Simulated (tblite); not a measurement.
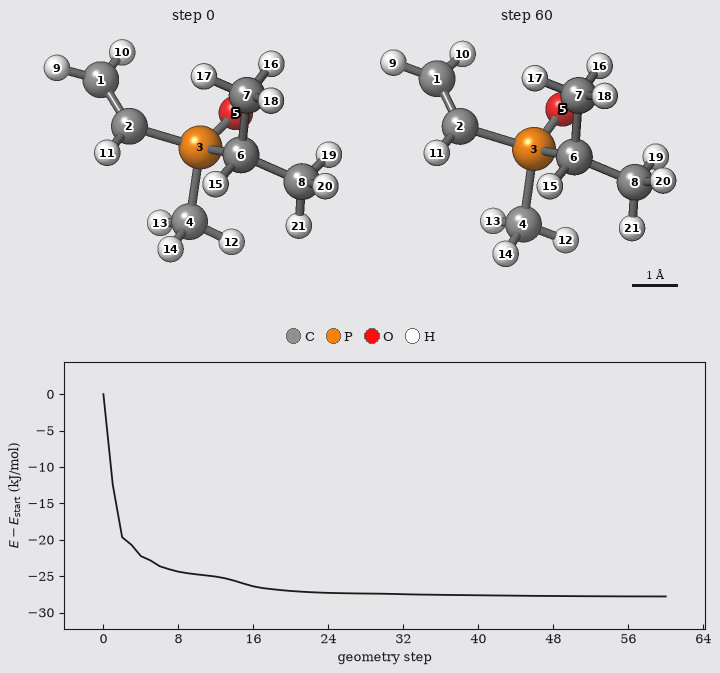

First and last geometry of a relaxation of C6H13OP, with the history of the run. The picture is a ball-and-stick view, seen from a free direction.

The calculation used GFN2-xTB geometry optimisation, gas phase (tblite 0.8.0). 

Q: Read the history and describe the run.

A: It converged. The atom that moves furthest after the best rigid fit is O5 (0.20 Å). Largest moves by element: O 0.20 Å, H 0.19 Å, C 0.10 Å, P 0.08 Å. Among the contacts that change: C2–P3 1.756 → 1.817 Å, P3–C4 1.782 → 1.837 Å, P3–O5 1.510 → 1.467 Å, C1–C2 1.346 → 1.321 Å. Among the angles between lasting bonds that change: C2–P3–O5 122.9° → 114.3°, P3–C6–C7 111.4° → 106.7°, C1–C2–H11 118.7° → 122.8°. After 60 geometry steps the energy has fallen by 27.8 kJ/mol.

The GFN2-xTB geometry optimisation behind this (21 atoms in its input) took 0.38 s (wall time) on one thread of Arm Neoverse V2, with a peak memory of 0.18 GiB. The host was shared with other jobs, which can slow a run.
